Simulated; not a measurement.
Geometry relaxation of Ga4N5 (part 1 of 2)

Ga4N5 (slab, 9 atoms in the cell), computed with DFT PBE+D3(BJ), scalar-relativistic, plane waves, PAW, PAW set soft_1, spin-polarised.

The input holds or restrains some coordinates. Forces given for the steps count only the free coordinates. Figures and captions count atoms from 1; the log counts them from 0 in places.

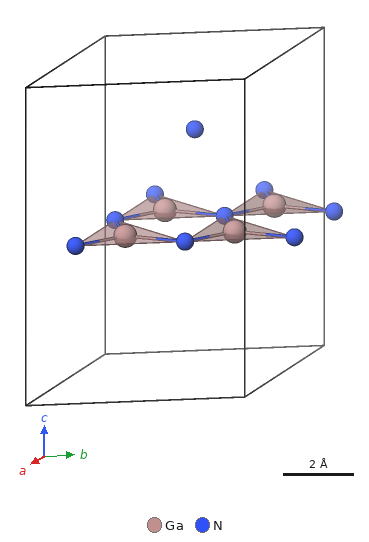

Fig. 1: The input geometry (polyhedral view of the cell of the calculation, with the vacuum cut short, seen slightly off an axis; polyhedra are completed across the faces of the cell). An atom can appear more than once, as a periodic image.

### The input
```yaml
crystal:
  lattice:
    - [6.4131456562, -1.0e-10, 0.0]
    - [-3.206572828, 5.5539470564, 0.0]
    - [0.0, 0.0, 15.5]
  atoms:
    - { symbol: Ga, position: [0.1666666667, 0.3333333333, 0.2580645161] }
    - { symbol: Ga, position: [0.1666666667, 0.8333333333, 0.2580645161] }
    - { symbol: Ga, position: [0.6666666667, 0.3333333333, 0.2580645161] }
    - { symbol: Ga, position: [0.6666666667, 0.8333333333, 0.2580645161] }
    - { symbol: "N", position: [0.3333333333, 0.1666666667, 0.2580645161] }
    - { symbol: "N", position: [0.3333333333, 0.6666666667, 0.2580645161] }
    - { symbol: "N", position: [0.8333333333, 0.1666666667, 0.2580645161] }
    - { symbol: "N", position: [0.8333333333, 0.6666666667, 0.2580645161] }
    - { symbol: "N", position: [0.25, 0.5, 0.4193548387], spin: 3.0 }
basis:
  ecutwfc: 420
kpoints:
  mp_grid: { grid: [6, 6, 1] }
hamiltonian:
  xc: pbe
  pseudopotentials: { kind: paw, paw: { folder: soft_1 } }
  dispersion: d3bj
scf:
  occupations: { method: gaussian, width: 0.05 }
output:
  forces: true
  eigenvalues: true
  populations: true
magnetization:
  spin_polarized: true
relax:
  adjacent_minimum: "off"
  f_tol: 0.025
  max_steps: 16
  constraints: [{ sites: [0, 1, 2, 3, 4, 5, 6, 7] }, { sites: [8], fix: xy }]
efield:
  axis: 3
  dipole_correction: true
  ramp_width: 0.04
```

Command:
```bash
dft run input.yaml --threads 2 --pin off --max-ram 6144MiB --backend cpu --events-out ev --progress --plain --runs-dir out
```

### The program's output
```
Engine: dft, x86_64-unknown-linux-gnu
Pseudopotentials: kind: paw
Pseudopotential: Ga, paw, valence charge 13, recommended cutoff 420 eV (normal), [file]
Pseudopotential: N, paw, valence charge 5, recommended cutoff 420 eV (normal), [file]
Functional definition: PBE
  parameter kappa = 0.804
  parameter beta = 0.06672455060314922
  exchange = pbe_x(kappa = kappa, mu = beta*pi^2/3)
  correlation = pbe_c(beta = beta)
Crystal: 9 atoms, lattice volume = 552.083 Å³
Basis set: ecut = 420 eV, 10863 PW (Γ), exchange–correlation on 90×90×216 points (8 copies of the dense FFT grid, shifted against one another)
Bands: 49, of which v1, the nominal top of the filled ones, is band 39 counted from 1 (38 counted from 0)
Symmetry: 2 space group operations
k-points: 13 of 36 (time reversal used)
Non-local potential: Ga, projectors of the file, l = 0: 2, l = 1: 2, l = 2: 3, l = 3: 1
Non-local potential: N, projectors of the file, l = 0: 2, l = 1: 2, l = 2: 1
PAW form: soft (Blöchl's): semilocal exchange-correlation on the pseudo side does not see the compensation charge
PAW one-centre angular grid: Ga, 590 points (default); XC on 64 Gauss nodes
PAW one-centre angular grid: N, 110 points (default); XC on 64 Gauss nodes
Initial density: superposition of atomic densities (neutral atoms: chi_scale 0, normalization atom)
Starting moments: Σ|m| = 3 μB on 1 of 9 sites
Initial wavefunctions: pseudopotential atomic-orbital guess
Functional: x = pbe(κ = 0.804, μ = 0.2195149727645171), c = pbe(β = 0.06672455060314922)
SCF iter   1: F=—  HF=-17059.621846 eV  |F-HF|=—  |Δ(HF+E_count)|=         —  Δρ=3.84e-2 (↑3.84e-2 ↓3.76e-2)  dr2=4.11e1  dr2_m=1.62e-2  M=3.000 μB ∫|m|=3.005 μB  β_m=0.30  ethr=3.10e-3  p=0.000 e·Å  D=3.55e-6 V/Å  ΔV_dip=-0.00 eV  dr2_dipole=2.23e-3  V_vac-E_F(+/−)=7.59/7.59 eV  ⟨swp⟩=7.2  Hψ=5489  notcnv=0  defer=2
efield: sawtooth ramp at fractional position 0.8187 (placed from the atoms, in the widest stretch of the axis that holds none; the zero of the levels goes with the place), width 0.0400; the density the first Hamiltonian is built on has a dipole p = 0.000 e·Å; the dipole correction subtracts the counter field D = 3.55e-6 V/Å, which shifts the + side's vacuum level by -0.00 eV against the − side's; the planar-averaged density in the ramp window peaks in size at 5.9e-6 e/Å³
preconditioner: auto → Resta (q_TF=auto, 1.965 Å⁻¹)  ε∞=1.9  [insulator: Δε(μ)=2.657 eV  Ē_g=14.867 eV  σ=0.050 eV  W_gap=1.00  n_scr=56 (ndim 8)  ℏωp=13.9 eV  f_vac=0.675  D(μ)=0.00/eV (n_scr^D=0)  ε∞_Penn≈1.9  vacuum switching on, ρ_ref=1.6e-2 e/Å³]
spin=Collinear: Resta preconditioning applied to the charge; magnetization (m = ρ↑ − ρ↓) channel mixes plain (no charge-response kernel on spin).
SCF iter   2: F=—  HF=-17049.089996 eV  |F-HF|=—  |Δ(HF+E_count)|=    1.05e1  Δρ=1.23e-2 (↑1.23e-2 ↓1.19e-2)  dr2=3.37e0  dr2_m=1.84e-2  M=3.000 μB ∫|m|=3.013 μB  β_m=0.30  ethr=3.10e-3  p=0.014 e·Å  D=4.75e-3 V/Å  ΔV_dip=-0.07 eV  dr2_dipole=3.32e-3  V_vac-E_F(+/−)=6.14/6.21 eV  ⟨swp⟩=3.1  Hψ=2954  notcnv=0  defer=128  κ⁻¹=1.0e0(r=1)
SCF iter   3: F=—  HF=-17048.505407 eV  |F-HF|=—  |Δ(HF+E_count)|=   5.85e-1  Δρ=8.47e-3 (↑7.63e-3 ↓8.47e-3)  dr2=6.84e-1  dr2_m=2.06e-2  M=3.000 μB ∫|m|=3.019 μB  β_m=0.30  ethr=3.10e-3  p=-0.028 e·Å  D=-9.19e-3 V/Å  ΔV_dip=0.14 eV  dr2_dipole=5.36e-3  V_vac-E_F(+/−)=5.49/5.35 eV  ⟨swp⟩=2.3  Hψ=1930  notcnv=0  defer=123  κ⁻¹=6.9e-3(r=2)
SCF iter   4: F=—  HF=-17048.474014 eV  |F-HF|=—  |Δ(HF+E_count)|=   3.14e-2  Δρ=2.95e-3 (↑2.95e-3 ↓1.52e-3)  dr2=1.05e-1  dr2_m=1.17e-2  M=3.000 μB ∫|m|=3.022 μB  β_m=0.30  ethr=8.89e-4  p=-0.138 e·Å  D=-4.53e-2 V/Å  ΔV_dip=0.70 eV  dr2_dipole=3.36e-3  V_vac-E_F(+/−)=5.31/4.61 eV  ⟨swp⟩=2.8  Hψ=2264  notcnv=0  defer=120  κ⁻¹=9.9e-4(r=3)
SCF iter   5: F=—  HF=-17048.467936 eV  |F-HF|=—  |Δ(HF+E_count)|=   6.08e-3  Δρ=2.01e-3 (↑2.01e-3 ↓1.18e-3)  dr2=2.88e-2  dr2_m=8.22e-3  M=3.000 μB ∫|m|=3.027 μB  β_m=0.30  ethr=1.37e-4  p=-0.130 e·Å  D=-4.27e-2 V/Å  ΔV_dip=0.66 eV  dr2_dipole=8.16e-4  V_vac-E_F(+/−)=5.24/4.58 eV  ⟨swp⟩=2.2  Hψ=1474  notcnv=0  defer=117  κ⁻¹=1.9e-4(r=4)
SCF iter   6: F=—  HF=-17048.471210 eV  |F-HF|=—  |Δ(HF+E_count)|=   3.27e-3  Δρ=1.21e-3 (↑1.21e-3 ↓1.05e-3)  dr2=1.91e-3  dr2_m=5.79e-3  M=3.000 μB ∫|m|=3.031 μB  β_m=0.30  ethr=3.74e-5  p=-0.125 e·Å  D=-4.11e-2 V/Å  ΔV_dip=0.64 eV  dr2_dipole=6.54e-6  V_vac-E_F(+/−)=5.21/4.58 eV  ⟨swp⟩=2.2  Hψ=1648  notcnv=0  defer=117  κ⁻¹=2.3e-5(r=5)
SCF iter   7: F=—  HF=-17048.475558 eV  |F-HF|=—  |Δ(HF+E_count)|=   4.35e-3  Δρ=9.65e-4 (↑8.10e-4 ↓9.65e-4)  dr2=1.06e-3  dr2_m=3.75e-3  M=3.000 μB ∫|m|=3.035 μB  β_m=1.20  ethr=2.48e-6  p=-0.129 e·Å  D=-4.23e-2 V/Å  ΔV_dip=0.66 eV  dr2_dipole=8.47e-5  V_vac-E_F(+/−)=5.22/4.57 eV  ⟨swp⟩=2.3  Hψ=2223  notcnv=0  defer=117
Mixer restart at iter 7: flushing history
spin-set hold released at iteration 7 (site moments contracting): the magnetisation degrees of freedom join the quasi-Newton model from the next iteration; the mixer history was flushed
SCF iter   8: F=—  HF=-17048.479926 eV  |F-HF|=—  |Δ(HF+E_count)|=   4.37e-3  Δρ=3.32e-4 (↑1.97e-4 ↓3.32e-4)  dr2=1.58e-3  dr2_m=1.20e-4  M=3.000 μB ∫|m|=3.048 μB  β_m=0.36  ethr=1.38e-6  p=-0.134 e·Å  D=-4.38e-2 V/Å  ΔV_dip=0.68 eV  dr2_dipole=1.99e-4  V_vac-E_F(+/−)=5.26/4.58 eV  ⟨swp⟩=2.2  Hψ=2208  notcnv=0  defer=117
density mixer auto → msr1: gapped (density of states about μ 0.15 of a free-electron gas's, 56 screened modes)
SCF iter   9: F=—  HF=-17048.479832 eV  |F-HF|=—  |Δ(HF+E_count)|=   9.42e-5  Δρ=1.86e-4 (↑1.86e-4 ↓1.83e-4)  dr2=3.10e-4  dr2_m=6.27e-5  M=3.000 μB ∫|m|=3.052 μB  β_m=0.46  ethr=1.38e-6  p=-0.144 e·Å  D=-4.72e-2 V/Å  ΔV_dip=0.73 eV  dr2_dipole=3.23e-8  V_vac-E_F(+/−)=5.29/4.56 eV  ⟨swp⟩=2.0  Hψ=1891  notcnv=0  defer=117
SCF iter  10: F=—  HF=-17048.480013 eV  |F-HF|=—  |Δ(HF+E_count)|=   1.81e-4  Δρ=9.14e-5 (↑9.14e-5 ↓8.70e-5)  dr2=1.16e-4  dr2_m=1.51e-5  M=3.000 μB ∫|m|=3.052 μB  β_m=0.58  ethr=4.02e-7  p=-0.144 e·Å  D=-4.73e-2 V/Å  ΔV_dip=0.73 eV  dr2_dipole=4.03e-6  V_vac-E_F(+/−)=5.29/4.56 eV  ⟨swp⟩=2.0  Hψ=1973  notcnv=0  defer=118
SCF iter  11: F=—  HF=-17048.480103 eV  |F-HF|=—  |Δ(HF+E_count)|=   8.98e-5  Δρ=5.05e-5 (↑5.05e-5 ↓3.08e-5)  dr2=3.82e-5  dr2_m=1.67e-6  M=3.000 μB ∫|m|=3.052 μB  β_m=0.51  ethr=1.50e-7  p=-0.145 e·Å  D=-4.77e-2 V/Å  ΔV_dip=0.74 eV  dr2_dipole=5.84e-7  V_vac-E_F(+/−)=5.30/4.56 eV  ⟨swp⟩=2.0  Hψ=2143  notcnv=0  defer=118
SCF iter  12: F=-17048.480099 eV  HF=-17048.480099 eV  |F-HF|=3.64e-7  |Δ(HF+E_count)|=   4.28e-6  Δρ=1.57e-5 (↑1.28e-5 ↓1.57e-5)  dr2=1.68e-6  dr2_m=6.21e-7  M=3.000 μB ∫|m|=3.052 μB  ethr=2.03e-8  p=-0.146 e·Å  D=-4.79e-2 V/Å  ΔV_dip=0.74 eV  dr2_dipole=3.31e-8  V_vac-E_F(+/−)=5.30/4.56 eV  ⟨swp⟩=15.3  Hψ=6671  notcnv=0
SCF 1 converged in 12 iterations: F = -17048.480099 eV  dr2 = 1.68e-6
  greatest PAW one-centre occupation: 0.996 electrons in one spin orbital (limit 2), on the Ga atom at site 1 (counted from 0), in its partial waves of l = 2
relax step   1: F+E_penalty+E_count = -17048.48009905 eV  Δ(F+E_penalty+E_count) = +0.000e0 eV  max|allowed force component| = 4.169e-2 eV/Å  Δτ_max = 0.0000 Å  (12 SCF iters, dr2 threshold 1.56e-5 eV, accepted)
Initial density: handed on by an earlier stage of this run
Starting moments: Σ|m| = 3 μB on 1 of 9 sites; this step starts from the density that it was given
Initial wavefunctions: those handed on with the density
iter 1 solved again at ethr=3.13e-7 eV; its pass at ethr=3.10e-3 eV (dr2=2.41e-4 eV) is discarded
SCF iter   1: F=—  HF=-17048.480567 eV  |F-HF|=—  |Δ(HF+E_count)|=         —  Δρ=2.06e-4 (↑1.61e-4 ↓2.06e-4)  dr2=2.38e-4  dr2_m=1.06e-4  M=3.000 μB ∫|m|=3.053 μB  β_m=1.20  ethr=3.13e-7  p=-0.146 e·Å  D=-4.79e-2 V/Å  ΔV_dip=0.74 eV  dr2_dipole=1.50e-5  V_vac-E_F(+/−)=5.30/4.55 eV  ⟨swp⟩=2.0  Hψ=3377  notcnv=0  defer=83
efield: sawtooth ramp at fractional position 0.8187 (handed on by an earlier solve), width 0.0400; the density the first Hamiltonian is built on has a dipole p = -0.146 e·Å; the dipole correction subtracts the counter field D = -4.79e-2 V/Å, which shifts the + side's vacuum level by +0.74 eV against the − side's; the planar-averaged density in the ramp window peaks in size at 5.7e-6 e/Å³
preconditioner: auto → Resta (q_TF=auto, 1.965 Å⁻¹)  ε∞=1.9  [insulator: Δε(μ)=1.380 eV  Ē_g=14.349 eV  σ=0.050 eV  W_gap=1.00  n_scr=56 (ndim 8)  ℏωp=13.9 eV  f_vac=0.709  D(μ)=0.00/eV (n_scr^D=0)  ε∞_Penn≈1.9  vacuum switching on, ρ_ref=1.5e-2 e/Å³]
spin=Collinear: Resta preconditioning applied to the charge; magnetization (m = ρ↑ − ρ↓) channel mixes plain (no charge-response kernel on spin).
SCF iter   2: F=—  HF=-17048.480683 eV  |F-HF|=—  |Δ(HF+E_count)|=   1.16e-4  Δρ=7.57e-5 (↑6.84e-5 ↓7.57e-5)  dr2=4.71e-5  dr2_m=2.14e-6  M=3.000 μB ∫|m|=3.052 μB  β_m=1.20  ethr=3.08e-7  p=-0.144 e·Å  D=-4.73e-2 V/Å  ΔV_dip=0.73 eV  dr2_dipole=1.24e-6  V_vac-E_F(+/−)=5.29/4.56 eV  ⟨swp⟩=2.0  Hψ=1786  notcnv=0  defer=83  κ⁻¹=1.0e0(r=1)
density mixer auto → broyden: gapped, where msr1 would fit the directions that read negative (density of states about μ 0.14 of a free-electron gas's, 56 screened modes)
SCF iter   3: F=—  HF=-17048.480686 eV  |F-HF|=—  |Δ(HF+E_count)|=   3.52e-6  Δρ=4.77e-5 (↑4.77e-5 ↓4.33e-5)  dr2=1.35e-5  dr2_m=4.12e-7  M=3.000 μB ∫|m|=3.052 μB  β_m=1.20  ethr=6.12e-8  p=-0.144 e·Å  D=-4.71e-2 V/Å  ΔV_dip=0.73 eV  dr2_dipole=8.67e-8  V_vac-E_F(+/−)=5.29/4.56 eV  ⟨swp⟩=2.0  Hψ=1644  notcnv=0  defer=83  κ⁻¹=9.5e-2(r=2)
SCF iter   4: F=—  HF=-17048.480690 eV  |F-HF|=—  |Δ(HF+E_count)|=   3.12e-6  Δρ=3.01e-5 (↑2.77e-5 ↓3.01e-5)  dr2=5.08e-6  dr2_m=3.92e-8  M=3.000 μB ∫|m|=3.052 μB  β_m=1.20  ethr=1.75e-8  p=-0.144 e·Å  D=-4.71e-2 V/Å  ΔV_dip=0.73 eV  dr2_dipole=2.64e-9  V_vac-E_F(+/−)=5.29/4.56 eV  ⟨swp⟩=1.8  Hψ=1205  notcnv=0  defer=83  κ⁻¹=1.4e-2(r=3)
SCF iter   5: F=—  HF=-17048.480692 eV  |F-HF|=—  |Δ(HF+E_count)|=   2.82e-6  Δρ=1.05e-5 (↑9.92e-6 ↓1.05e-5)  dr2=7.47e-7  dr2_m=1.64e-8  M=3.000 μB ∫|m|=3.052 μB  β_m=1.20  ethr=6.60e-9  p=-0.144 e·Å  D=-4.71e-2 V/Å  ΔV_dip=0.73 eV  dr2_dipole=2.04e-8  V_vac-E_F(+/−)=5.29/4.56 eV  ⟨swp⟩=2.2  Hψ=1687  notcnv=0  defer=83  κ⁻¹=2.2e-3(r=4)
SCF iter   6: F=—  HF=-17048.480693 eV  |F-HF|=—  |Δ(HF+E_count)|=   4.08e-7  Δρ=3.78e-6 (↑3.48e-6 ↓3.78e-6)  dr2=1.24e-7  dr2_m=1.11e-9  M=3.000 μB ∫|m|=3.052 μB  β_m=1.20  ethr=9.71e-10  p=-0.144 e·Å  D=-4.71e-2 V/Å  ΔV_dip=0.73 eV  dr2_dipole=2.78e-14  V_vac-E_F(+/−)=5.29/4.56 eV  ⟨swp⟩=2.0  Hψ=1768  notcnv=0  defer=83  κ⁻¹=3.5e-4(r=5)
iter 7 did not close the SCF: its close was put off until two iterations running show no level that it waits for move by more than its bar (scf_convergence_deferred on its scf_iter line)
SCF iter   7: F=-17048.480693 eV  HF=-17048.480693 eV  |F-HF|=1.07e-8  |Δ(HF+E_count)|=   5.13e-8  Δρ=1.21e-6 (↑1.21e-6 ↓1.03e-6)  dr2=1.44e-8  dr2_m=3.12e-10  M=3.000 μB ∫|m|=3.052 μB  β_m=1.20  ethr=1.30e-10  p=-0.144 e·Å  D=-4.71e-2 V/Å  ΔV_dip=0.73 eV  dr2_dipole=1.13e-10  V_vac-E_F(+/−)=5.29/4.56 eV  ⟨swp⟩=9.5  Hψ=4452  notcnv=0  κ⁻¹=8.7e-5(r=6)
iter 8 did not close the SCF: its close was put off until two iterations running show no level that it waits for move by more than its bar (scf_convergence_deferred on its scf_iter line)
SCF iter   8: F=-17048.480693 eV  HF=-17048.480693 eV  |F-HF|=2.79e-9  |Δ(HF+E_count)|=   1.08e-8  Δρ=4.63e-7 (↑4.34e-7 ↓4.63e-7)  dr2=2.00e-9  dr2_m=2.22e-11  M=3.000 μB ∫|m|=3.052 μB  β_m=1.20  ethr=1.86e-11  p=-0.144 e·Å  D=-4.71e-2 V/Å  ΔV_dip=0.73 eV  dr2_dipole=4.29e-11  V_vac-E_F(+/−)=5.29/4.56 eV  ⟨swp⟩=2.9  Hψ=3535  notcnv=0  κ⁻¹=6.3e-6(r=7)
SCF iter   9: F=-17048.480693 eV  HF=-17048.480693 eV  |F-HF|=6.00e-10  |Δ(HF+E_count)|=   2.48e-9  Δρ=2.25e-7 (↑2.23e-7 ↓2.25e-7)  dr2=4.16e-10  dr2_m=4.55e-12  M=3.000 μB ∫|m|=3.052 μB  ethr=2.60e-12  p=-0.144 e·Å  D=-4.71e-2 V/Å  ΔV_dip=0.73 eV  dr2_dipole=1.65e-11  V_vac-E_F(+/−)=5.29/4.56 eV  ⟨swp⟩=2.0  Hψ=3493  notcnv=0
SCF 2 converged in 9 iterations: F = -17048.480693 eV  dr2 = 4.16e-10
relax step   2: F+E_penalty+E_count = -17048.48069284 eV  Δ(F+E_penalty+E_count) = -5.938e-4 eV  max|allowed force component| = 2.526e-2 eV/Å  Δτ_max = 0.0179 Å  (9 SCF iters, accepted)
```

Run time: a run of the PBE+D3(BJ) relaxation behind this (9 atoms in its input) needed 86 s (wall time) on 2 threads of Intel Xeon Platinum 8488C (Sapphire Rapids), with a peak memory of 1.1 GiB. The host was shared with other jobs. The program was a development build.
